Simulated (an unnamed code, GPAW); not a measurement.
**H2 in line between two Sn chains: relaxation, then transmission at several levels**

Wanted: T(E) of H2 in line between two Sn chains at a relaxed geometry in two programs, beside the unrelaxed structure.

Main program and level: GPAW 26.7.0 and the unnamed code; unnamed-code plane waves; relaxation of the junction with the lead ends held; PAW set soft_1, in the first sound run; inputs show where later runs differ.

### 1. Set-up

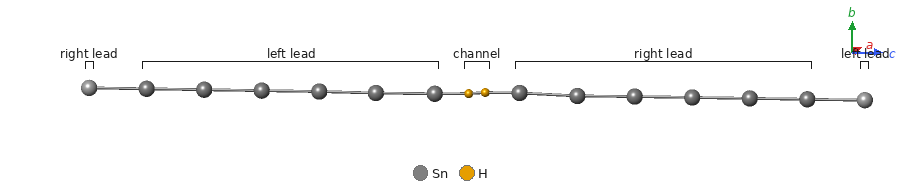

Start, viewed from the side, with the c axis across the page; tin grey, hydrogen orange. Some periodic images of atoms are drawn too.

The cell holds 14 atoms: 12 Sn and 2 H. Its edges and angles: a = 9.000 Å, b = 9.000 Å, c = 34.327 Å, α = 90.0°, β = 90.0°, γ = 90.0°. Regions: left lead, 6 atoms (6 Sn); channel, 2 atoms (2 H); right lead, 6 atoms (6 Sn). Vacuum lies along a and b. The structure is stacked along c, and the current runs across the ab planes.

### 2. Relaxation

Transmission follows bond lengths closely, so the atoms between the held lead ends are relaxed first, from a slightly shaken start that lets symmetry break.

input.yaml reads:

```yaml
crystal:
  lattice:
    - [9.0, 0.0, 0.0]
    - [0.0, 9.0, 0.0]
    - [0.0, 0.0, 34.3268]
  atoms:
    - { symbol: Sn, position: [0.5, 0.5, 0.040056166] }
    - { symbol: Sn, position: [0.5, 0.5, 0.1201684981] }
    - { symbol: Sn, position: [0.5, 0.5, 0.2002808301] }
    - { symbol: Sn, position: [0.5, 0.5, 0.2803931622] }
    - { symbol: Sn, position: [0.5023183992, 0.4967350861, 0.3591303381] }
    - { symbol: Sn, position: [0.4902500981, 0.4988225595, 0.4417081753] }
    - { symbol: H, position: [0.5001102421, 0.5017061468, 0.488513265] }
    - { symbol: H, position: [0.4970595138, 0.5088409557, 0.5116146204] }
    - { symbol: Sn, position: [0.5012451769, 0.5091319361, 0.5592823225] }
    - { symbol: Sn, position: [0.5003809817, 0.4982937349, 0.6397868661] }
    - { symbol: Sn, position: [0.5, 0.5, 0.7196068378] }
    - { symbol: Sn, position: [0.5, 0.5, 0.7997191699] }
    - { symbol: Sn, position: [0.5, 0.5, 0.8798315019] }
    - { symbol: Sn, position: [0.5, 0.5, 0.959943834] }
kpoints:
  mp_grid: { grid: [1, 1, 3] }
hamiltonian:
  xc: pbe
  pseudopotentials: { kind: paw, paw: { folder: soft_1 } }
scf:
  occupations: { method: fermi_dirac, width: 0.1 }
relax:
  f_tol: 0.03
  max_steps: 80
  constraints: [{ sites: [0, 1, 2, 3, 10, 11, 12, 13] }]
```

The run is started by

```console
$ dft run input.yaml --threads 4 --pin off --max-ram 8192MiB --backend cpu --events-out ev --progress --plain --runs-dir out
```

Numbers of over 12 decimals in the logs are rounded to 6 here.

The log of the run:

```text
Engine: dft, aarch64-unknown-linux-gnu
Pseudopotentials: kind: paw
Pseudopotential: Sn, paw, valence charge 14, recommended cutoff 420 eV (normal), soft_1/Sn.paw
Pseudopotential: H, paw, valence charge 1, recommended cutoff 420 eV (normal), soft_1/H.paw
Functional definition: PBE
  parameter kappa = 0.804
  parameter beta = 0.066725
  exchange = pbe_x(kappa = kappa, mu = beta*pi^2/3)
  correlation = pbe_c(beta = beta)
Crystal: 14 atoms, lattice volume = 2780.471 Å³
Basis set: ecut = 420 eV, 54311 PW (Γ), exchange–correlation on 128×128×480 points (8 copies of the dense FFT grid, shifted against one another)
Bands: 102, of which v1, the nominal top of the filled ones, is band 85 counted from 1 (84 counted from 0)
Symmetry: 1 space group operations
Space group: P1 (ITA 1), of the structure as read, at distance tolerance 1.4e-4 Å
k-points: 2 of 3 (time reversal used)
Non-local potential: Sn, projectors of the file, l = 0: 2, l = 1: 2, l = 2: 2, l = 3: 1
Non-local potential: H, projectors of the file, l = 0: 2, l = 1: 1
PAW form: soft (Blöchl's): semilocal exchange-correlation on the pseudo side does not see the compensation charge
PAW one-centre angular grid: Sn, 590 points (default); XC on 64 Gauss nodes
PAW one-centre angular grid: H, 110 points (default); XC on 64 Gauss nodes
Initial density: superposition of atomic densities (neutral atoms: chi_scale 0, normalization atom)
Initial wavefunctions: pseudopotential atomic-orbital guess
Functional: x = pbe(κ = 0.804, μ = 0.219515), c = pbe(β = 0.066725)
iter 1 solved again at ethr=2.98e-3 eV; its pass at ethr=3.10e-3 eV (dr2=5.07e0 eV) is discarded
SCF iter   1: F=—  HF=-72305.706494 eV  |F-HF|=—  |Δ(HF+E_count)|=         —  Δρ=1.09e-2  dr2=5.05e0  ethr=2.98e-3  ⟨swp⟩=1.0  Hψ=984  notcnv=0
preconditioner: auto → LDOS  [metal: Δε(μ)=0.097 eV  Ē_g=5.289 eV  σ=0.100 eV  W_gap=0.23  n_scr=246 (ndim 8)  ℏωp=4.9 eV  f_vac=0.694  D(μ)=16.24/eV (n_scr^D=58)  β→1.0]
SCF iter   2: F=—  HF=-72304.194470 eV  |F-HF|=—  |Δ(HF+E_count)|=    1.51e0  Δρ=3.12e-3  dr2=2.98e-1  ethr=2.97e-3  ⟨swp⟩=3.5  Hψ=296  notcnv=0
SCF iter   3: F=—  HF=-72304.288020 eV  |F-HF|=—  |Δ(HF+E_count)|=   9.36e-2  Δρ=1.36e-3  dr2=1.02e-1  ethr=1.75e-4  ⟨swp⟩=3.0  Hψ=454  notcnv=0
SCF iter   4: F=—  HF=-72304.278153 eV  |F-HF|=—  |Δ(HF+E_count)|=   9.87e-3  Δρ=5.13e-4  dr2=2.27e-2  ethr=6.03e-5  ⟨swp⟩=3.0  Hψ=401  notcnv=0
SCF iter   5: F=—  HF=-72304.275876 eV  |F-HF|=—  |Δ(HF+E_count)|=   2.28e-3  Δρ=1.71e-4  dr2=1.52e-3  ethr=1.33e-5  ⟨swp⟩=2.0  Hψ=317  notcnv=0
SCF iter   6: F=—  HF=-72304.275990 eV  |F-HF|=—  |Δ(HF+E_count)|=   1.15e-4  Δρ=6.97e-5  dr2=3.29e-4  ethr=8.95e-7  ⟨swp⟩=2.0  Hψ=375  notcnv=0
SCF iter   7: F=—  HF=-72304.275964 eV  |F-HF|=—  |Δ(HF+E_count)|=   2.59e-5  Δρ=1.78e-5  dr2=2.29e-5  ethr=1.93e-7  ⟨swp⟩=3.0  Hψ=422  notcnv=0
SCF iter   8: F=-72304.275964 eV  HF=-72304.275969 eV  |F-HF|=5.52e-6  |Δ(HF+E_count)|=   4.81e-6  Δρ=8.21e-6  dr2=6.96e-6  ethr=1.32e-8  ⟨swp⟩=4.5  Hψ=617  notcnv=0
SCF 1 converged in 8 iterations: F = -72304.275964 eV  dr2 = 6.96e-6
  greatest PAW one-centre occupation: 0.991 electrons in one spin orbital (limit 2), on the Sn atom at site 5 (counted from 0), in its partial waves of l = 2
relax step   1: F+E_penalty+E_count = -72304.27596364 eV  Δ(F+E_penalty+E_count) = +0.000e0 eV  max|allowed force component| = 5.093e0 eV/Å  Δτ_max = 0.0000 Å  (8 SCF iters, dr2 threshold 2.25e-5 eV, accepted)
Initial density: handed on by an earlier stage of this run
Initial wavefunctions: those handed on with the density
iter 1 solved again at ethr=3.55e-4 eV; its pass at ethr=3.10e-3 eV (dr2=6.04e-1 eV) is discarded
SCF iter   1: F=—  HF=-72305.482254 eV  |F-HF|=—  |Δ(HF+E_count)|=         —  Δρ=1.97e-3  dr2=6.13e-1  ethr=3.55e-4  ⟨swp⟩=1.0  Hψ=861  notcnv=0
preconditioner: auto → LDOS  [insulator: Δε(μ)=0.311 eV  Ē_g=5.164 eV  σ=0.100 eV  W_gap=0.54  n_scr=246 (ndim 8)  ℏωp=4.9 eV  f_vac=0.712  D(μ)=12.88/eV (n_scr^D=38)  ε∞_Penn≈1.9  β→1.0]
SCF iter   2: F=—  HF=-72305.437309 eV  |F-HF|=—  |Δ(HF+E_count)|=   4.49e-2  Δρ=7.93e-4  dr2=1.12e-1  ethr=3.55e-4  ⟨swp⟩=3.0  Hψ=275  notcnv=0
SCF iter   3: F=—  HF=-72305.431643 eV  |F-HF|=—  |Δ(HF+E_count)|=   5.67e-3  Δρ=3.52e-4  dr2=1.90e-2  ethr=6.60e-5  ⟨swp⟩=2.0  Hψ=271  notcnv=0
SCF iter   4: F=—  HF=-72305.430064 eV  |F-HF|=—  |Δ(HF+E_count)|=   1.58e-3  Δρ=7.29e-5  dr2=6.77e-4  ethr=1.12e-5  ⟨swp⟩=3.0  Hψ=377  notcnv=0
SCF iter   5: F=-72305.430087 eV  HF=-72305.430108 eV  |F-HF|=2.09e-5  |Δ(HF+E_count)|=   4.39e-5  Δρ=2.43e-5  dr2=4.80e-5  ethr=5.88e-8  ⟨swp⟩=4.5  Hψ=729  notcnv=0
SCF 2 converged in 5 iterations: F = -72305.430087 eV  dr2 = 4.80e-5
  greatest PAW one-centre occupation: 0.991 electrons in one spin orbital (limit 2), on the Sn atom at site 10 (counted from 0), in its partial waves of l = 2
relax step   2: F+E_penalty+E_count = -72305.43008719 eV  Δ(F+E_penalty+E_count) = -1.154e0 eV  max|allowed force component| = 1.656e0 eV/Å  Δτ_max = 0.1949 Å  (5 SCF iters, dr2 threshold 1.00e-4 eV, accepted)
iter 1 solved again at ethr=2.41e-4 eV; its pass at ethr=3.10e-3 eV (dr2=4.09e-1 eV) is discarded
SCF iter   1: F=—  HF=-72305.812210 eV  |F-HF|=—  |Δ(HF+E_count)|=         —  Δρ=1.96e-3  dr2=4.07e-1  ethr=2.41e-4  ⟨swp⟩=2.0  Hψ=692  notcnv=0
preconditioner: auto → LDOS  [metal: Δε(μ)=0.159 eV  Ē_g=5.425 eV  σ=0.100 eV  W_gap=0.35  n_scr=246 (ndim 8)  ℏωp=5.0 eV  f_vac=0.714  D(μ)=13.92/eV (n_scr^D=38)  β→1.0]
SCF iter   2: F=—  HF=-72305.782923 eV  |F-HF|=—  |Δ(HF+E_count)|=   2.93e-2  Δρ=1.01e-3  dr2=7.85e-2  ethr=2.39e-4  ⟨swp⟩=2.0  Hψ=393  notcnv=0
SCF iter   3: F=—  HF=-72305.774698 eV  |F-HF|=—  |Δ(HF+E_count)|=   8.22e-3  Δρ=5.52e-4  dr2=3.76e-2  ethr=4.62e-5  ⟨swp⟩=2.0  Hψ=408  notcnv=0
SCF iter   4: F=—  HF=-72305.771298 eV  |F-HF|=—  |Δ(HF+E_count)|=   3.40e-3  Δρ=2.35e-4  dr2=4.73e-3  ethr=2.21e-5  ⟨swp⟩=1.0  Hψ=204  notcnv=0
SCF iter   5: F=—  HF=-72305.770848 eV  |F-HF|=—  |Δ(HF+E_count)|=   4.50e-4  Δρ=6.47e-5  dr2=6.14e-4  ethr=2.78e-6  ⟨swp⟩=3.0  Hψ=360  notcnv=0
SCF iter   6: F=-72305.770836 eV  HF=-72305.770851 eV  |F-HF|=1.49e-5  |Δ(HF+E_count)|=   2.38e-6  Δρ=1.88e-5  dr2=2.70e-5  ethr=5.88e-8  ⟨swp⟩=4.0  Hψ=831  notcnv=0
SCF 3 converged in 6 iterations: F = -72305.770836 eV  dr2 = 2.70e-5
  greatest PAW one-centre occupation: 0.991 electrons in one spin orbital (limit 2), on the Sn atom at site 8 (counted from 0), in its partial waves of l = 2
relax step   3: F+E_penalty+E_count = -72305.77083591 eV  Δ(F+E_penalty+E_count) = -3.407e-1 eV  max|allowed force component| = 7.898e-1 eV/Å  Δτ_max = 0.1955 Å  (6 SCF iters, dr2 threshold 1.00e-4 eV, accepted)
[...]
relax step  10: F+E_penalty+E_count = -72307.16395038 eV  Δ(F+E_penalty+E_count) = -1.207e-1 eV  max|allowed force component| = 3.577e-1 eV/Å  Δτ_max = 0.1930 Å  (6 SCF iters, dr2 threshold 1.00e-4 eV, accepted)
relax step  11: F+E_penalty+E_count = -72307.27518718 eV  Δ(F+E_penalty+E_count) = -1.112e-1 eV  max|allowed force component| = 2.386e-1 eV/Å  Δτ_max = 0.1946 Å  (5 SCF iters, dr2 threshold 6.30e-5 eV, accepted)
relax step  12: F+E_penalty+E_count = -72307.38987202 eV  Δ(F+E_penalty+E_count) = -1.147e-1 eV  max|allowed force component| = 2.518e-1 eV/Å  Δτ_max = 0.2000 Å  (6 SCF iters, dr2 threshold 2.53e-5 eV, accepted)
relax step  13: F+E_penalty+E_count = -72307.50318241 eV  Δ(F+E_penalty+E_count) = -1.133e-1 eV  max|allowed force component| = 2.764e-1 eV/Å  Δτ_max = 0.1952 Å  (6 SCF iters, dr2 threshold 2.82e-5 eV, accepted)
relax step  14: F+E_penalty+E_count = -72307.62650986 eV  Δ(F+E_penalty+E_count) = -1.233e-1 eV  max|allowed force component| = 3.179e-1 eV/Å  Δτ_max = 0.1956 Å  (5 SCF iters, dr2 threshold 7.64e-5 eV, accepted)
relax step  15: F+E_penalty+E_count = -72307.76542569 eV  Δ(F+E_penalty+E_count) = -1.389e-1 eV  max|allowed force component| = 3.793e-1 eV/Å  Δτ_max = 0.1962 Å  (5 SCF iters, dr2 threshold 1.00e-4 eV, accepted)
relax step  16: F+E_penalty+E_count = -72307.94815669 eV  Δ(F+E_penalty+E_count) = -1.827e-1 eV  max|allowed force component| = 5.747e-1 eV/Å  Δτ_max = 0.2000 Å  (5 SCF iters, dr2 threshold 1.00e-4 eV, accepted)
relax step  17: F+E_penalty+E_count = -72308.13814755 eV  Δ(F+E_penalty+E_count) = -1.900e-1 eV  max|allowed force component| = 5.968e-1 eV/Å  Δτ_max = 0.1951 Å  (6 SCF iters, dr2 threshold 1.00e-4 eV, accepted)
relax step  18: F+E_penalty+E_count = -72308.37495146 eV  Δ(F+E_penalty+E_count) = -2.368e-1 eV  max|allowed force component| = 6.193e-1 eV/Å  Δτ_max = 0.1919 Å  (6 SCF iters, dr2 threshold 1.00e-4 eV, accepted)
relax step  19: F+E_penalty+E_count = -72308.62231190 eV  Δ(F+E_penalty+E_count) = -2.474e-1 eV  max|allowed force component| = 6.990e-1 eV/Å  Δτ_max = 0.1949 Å  (6 SCF iters, dr2 threshold 1.00e-4 eV, accepted)
relax step  20: F+E_penalty+E_count = -72308.82810839 eV  Δ(F+E_penalty+E_count) = -2.058e-1 eV  max|allowed force component| = 5.418e-1 eV/Å  Δτ_max = 0.1947 Å  (6 SCF iters, dr2 threshold 1.00e-4 eV, accepted)
relax step  21: F+E_penalty+E_count = -72308.93779097 eV  Δ(F+E_penalty+E_count) = -1.097e-1 eV  max|allowed force component| = 1.839e-1 eV/Å  Δτ_max = 0.1954 Å  (5 SCF iters, dr2 threshold 1.00e-4 eV, accepted)
relax step  22: F+E_penalty+E_count = -72308.95617165 eV  Δ(F+E_penalty+E_count) = -1.838e-2 eV  max|allowed force component| = 9.804e-2 eV/Å  Δτ_max = 0.2000 Å  (7 SCF iters, dr2 threshold 3.90e-6 eV, accepted)
relax step  23: F+E_penalty+E_count = -72308.96188277 eV  Δ(F+E_penalty+E_count) = -5.711e-3 eV  max|allowed force component| = 6.897e-2 eV/Å  Δτ_max = 0.1286 Å  (7 SCF iters, dr2 threshold 1.11e-6 eV, accepted)
relax step  24: F+E_penalty+E_count = -72308.96420222 eV  Δ(F+E_penalty+E_count) = -2.319e-3 eV  max|allowed force component| = 2.755e-2 eV/Å  Δτ_max = 0.2000 Å  (7 SCF iters, dr2 threshold 1.35e-6 eV, accepted)
relax step  25: F+E_penalty+E_count = -72308.96420223 eV  Δ(F+E_penalty+E_count) = -3.682e-9 eV  max|allowed force component| = 2.751e-2 eV/Å  Δτ_max = 0.0000 Å  (2 SCF iters, accepted)
relax step  26: F+E_penalty+E_count = -72308.96871241 eV  Δ(F+E_penalty+E_count) = -4.510e-3 eV  max|allowed force component| = 4.248e-2 eV/Å  Δτ_max = 0.0938 Å  (7 SCF iters, accepted)
relax step  27: F+E_penalty+E_count = -72308.97193947 eV  Δ(F+E_penalty+E_count) = -3.227e-3 eV  max|allowed force component| = 6.311e-2 eV/Å  Δτ_max = 0.1489 Å  (6 SCF iters, dr2 threshold 1.80e-6 eV, accepted)
relax step  28: F+E_penalty+E_count = -72308.97346279 eV  Δ(F+E_penalty+E_count) = -1.523e-3 eV  max|allowed force component| = 4.371e-2 eV/Å  Δτ_max = 0.0903 Å  (6 SCF iters, dr2 threshold 3.98e-6 eV, accepted)
relax step  29: F+E_penalty+E_count = -72308.97414300 eV  Δ(F+E_penalty+E_count) = -6.802e-4 eV  max|allowed force component| = 7.338e-3 eV/Å  Δτ_max = 0.0582 Å  (6 SCF iters, dr2 threshold 9.16e-7 eV, accepted)
iter 1 solved again at ethr=9.91e-11 eV; its pass at ethr=3.10e-3 eV (dr2=1.69e-7 eV) is discarded
SCF iter   1: F=—  HF=-72308.974127 eV  |F-HF|=—  |Δ(HF+E_count)|=         —  Δρ=2.10e-6  dr2=1.68e-7  ethr=9.91e-11  ⟨swp⟩=1.0  Hψ=488  notcnv=0
preconditioner: auto → LDOS  [insulator: Δε(μ)=0.409 eV  Ē_g=5.452 eV  σ=0.100 eV  W_gap=0.77  n_scr=246 (ndim 8)  ℏωp=5.0 eV  f_vac=0.708  D(μ)=11.15/eV (n_scr^D=28)  ε∞_Penn≈1.8  β→1.0]
SCF iter   2: F=—  HF=-72308.974143 eV  |F-HF|=—  |Δ(HF+E_count)|=   1.61e-5  Δρ=1.77e-6  dr2=1.48e-7  ethr=9.91e-11  ⟨swp⟩=3.0  Hψ=410  notcnv=0
SCF iter   3: F=-72308.974143 eV  HF=-72308.974143 eV  |F-HF|=2.85e-9  |Δ(HF+E_count)|=   3.28e-8  Δρ=3.78e-7  dr2=6.05e-9  ethr=5.88e-11  ⟨swp⟩=4.0  Hψ=926  notcnv=0
SCF 30 converged in 3 iterations: F = -72308.974143 eV  dr2 = 6.05e-9
relax step  30: F+E_penalty+E_count = -72308.97414308 eV  Δ(F+E_penalty+E_count) = -7.142e-8 eV  max|allowed force component| = 7.323e-3 eV/Å  Δτ_max = 0.0000 Å  (3 SCF iters, accepted)
SCF converged after 3 iterations
Free energy (F): -72308.974143 eV
Harris-Foulkes:  -72308.974143 eV  (|F-HF|=2.85e-9)
Internal energy: -72308.561192 eV  (E = F + TS)
E sigma→0 (E₀):  -72308.767668 eV
Entropy (-TS):   -0.412951 eV (-29.496 meV/atom)
Fermi energy:    -2.660679 eV
--- Per-component energies (eV) ---
  E_band       = -3183.389034
  E_kinetic    = 2015.575540
  E_local      = -38520.843877  (includes V_loc(G=0)·N_el)
  E_nonlocal   = 1739.402083
  E_hartree    = 18203.717164
  E_xc         = -1506.488951
  E_vxc        = -954.401576  (∫ρ·V_xc dr)
  E_paw        = -52424.816367  (= ΣΔE_a)
  E_vpaw       = -3870.556569  (= ΣTr[D̂ρ^β])
  E_aug_tail   = 0.001518  (compensation charges beyond the density's cutoff)
  E_ewald      = -1815.108303
  E_smearing   = -0.412951  (= −TS)
  E_closure    = 0.000000  (closes the sum)
  Σ components = -72308.974143   (vs F -72308.974143, Δ=0.00e0)
--- Forces (eV/Å), atoms counted from 1 ---
  atom   1  Sn     0.00161899     0.00058277     0.22744660
  atom   2  Sn    -0.00157396    -0.00515494     0.03509357
  atom   3  Sn    -0.00048735     0.00746462    -0.02264939
  atom   4  Sn    -0.00002221    -0.00176387     0.00657385
  atom   5  Sn    -0.00252665    -0.00132144    -0.00097090
  atom   6  Sn     0.00318885     0.00010603    -0.00238439
  atom   7  H      0.00045412     0.00049081     0.00021716
  atom   8  H     -0.00058369    -0.00030436    -0.00318488
  atom   9  Sn    -0.00000824    -0.00220998     0.00047190
  atom  10  Sn     0.00198055     0.00732259     0.00478154
  atom  11  Sn     0.00138685    -0.00500016    -0.00629090
  atom  12  Sn    -0.00896348     0.00041193     0.02381927
  atom  13  Sn     0.00631361     0.00066634    -0.03490041
  atom  14  Sn    -0.00078202    -0.00130078    -0.22801755
  max |Σ_I F_I| component: 1.04e-5 eV/Å
--- Relaxed structure (30 steps of the walk, 30 accepted, 0 SCFs on fresh bases) ---
  F+E_penalty+E_count = -72308.97414308 eV   max|allowed force component| = 7.323e-3 eV/Å
  atoms:
    - { symbol: Sn, position: [0.5, 0.5, 0.040056] }
    - { symbol: Sn, position: [0.5, 0.5, 0.120168] }
    - { symbol: Sn, position: [0.5, 0.5, 0.2002808301] }
    - { symbol: Sn, position: [0.5, 0.5, 0.2803931622] }
    - { symbol: Sn, position: [0.668684, 0.509385, 0.348786] }
    - { symbol: Sn, position: [0.331928, 0.508958, 0.348855] }
    - { symbol: H, position: [0.495924, 0.484217, 0.482680] }
    - { symbol: H, position: [0.527929, 0.511013, 0.501626] }
    - { symbol: Sn, position: [0.487440, 0.665063, 0.650757] }
    - { symbol: Sn, position: [0.487043, 0.328266, 0.651708] }
    - { symbol: Sn, position: [0.5, 0.5, 0.7196068378] }
    - { symbol: Sn, position: [0.5, 0.5, 0.7997191699] }
    - { symbol: Sn, position: [0.5, 0.5, 0.8798315019] }
    - { symbol: Sn, position: [0.5, 0.5, 0.959943834] }
```

Run time: 4.5 min. Hardware: 4 threads of Arm Neoverse V2, shared host; peak memory 2.7 GiB; 17 min of CPU time.

The steps of the relaxation (22 of 30):

| step | energy less that of the first step (eV) | largest force component (eV/Å) |
| --- | --- | --- |
| 1 | 0.0000 | 5.0931 |
| 2 | -1.1541 | 1.6565 |
| 4 | -1.6892 | 0.7036 |
| 5 | -1.9525 | 0.5919 |
| 7 | -2.5172 | 0.2699 |
| 8 | -2.6552 | 0.3970 |
| 9 | -2.7673 | 0.5097 |
| 11 | -2.9992 | 0.2386 |
| 12 | -3.1139 | 0.2518 |
| 13 | -3.2272 | 0.2764 |
| 15 | -3.4895 | 0.3793 |
| 16 | -3.6722 | 0.5747 |
| 18 | -4.0990 | 0.6193 |
| 19 | -4.3463 | 0.6990 |
| 20 | -4.5521 | 0.5418 |
| 22 | -4.6802 | 0.0980 |
| 23 | -4.6859 | 0.0690 |
| 24 | -4.6882 | 0.0276 |
| 26 | -4.6927 | 0.0425 |
| 27 | -4.6960 | 0.0631 |
| 29 | -4.6982 | 0.0073 |
| 30 | -4.6982 | 0.0073 |

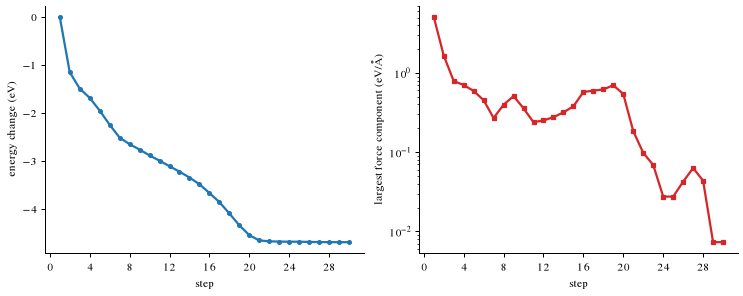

Energy and largest force along the relaxation.

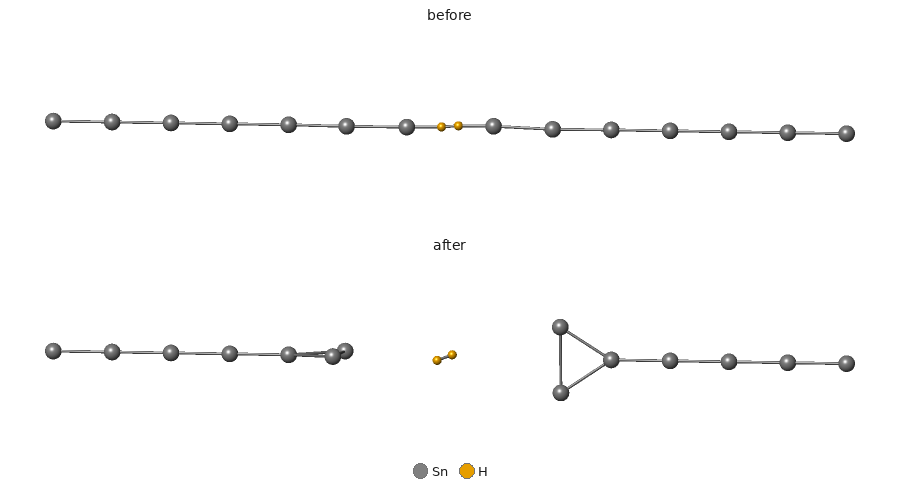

The structure before and after the relaxation, drawn at the same scale.

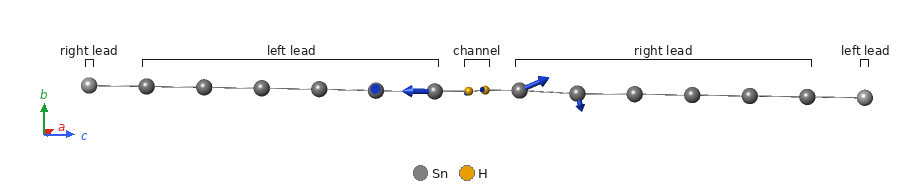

Displacements in the relaxation, scaled; the longest in the cell stands for 3.49 Å. Some periodic images of atoms are drawn too.

The atoms that moved most (Å):

| atom | dx | dy | dz | length |
| --- | --- | --- | --- | --- |
| Sn6 | -1.425 | 0.091 | -3.187 | 3.493 |
| Sn9 | -0.124 | 1.403 | 3.140 | 3.442 |
| Sn10 | -0.120 | -1.530 | 0.409 | 1.589 |
| Sn5 | 1.497 | 0.114 | -0.355 | 1.543 |
| H8 | 0.278 | 0.020 | -0.343 | 0.442 |
| H7 | -0.038 | -0.157 | -0.200 | 0.257 |

This step gave:

```yaml
free_energy: -72308.9741 eV
smearing_term_ts: 0.4130 eV
symmetry_operations: 1
```

The relaxation lowered the energy of the cell by 4.70 eV.

(Continued in part 2 of 4.)

[Logs are printed without paths, hosts, clocks, repeated set-up lines and the standing remarks that a program may print on its own settings, such as how far it seeks lower states.]

[Hosts, paths, dates, database ids (printed as entryN), source tags and the programs' standing remarks are cut or masked in the printed files.]
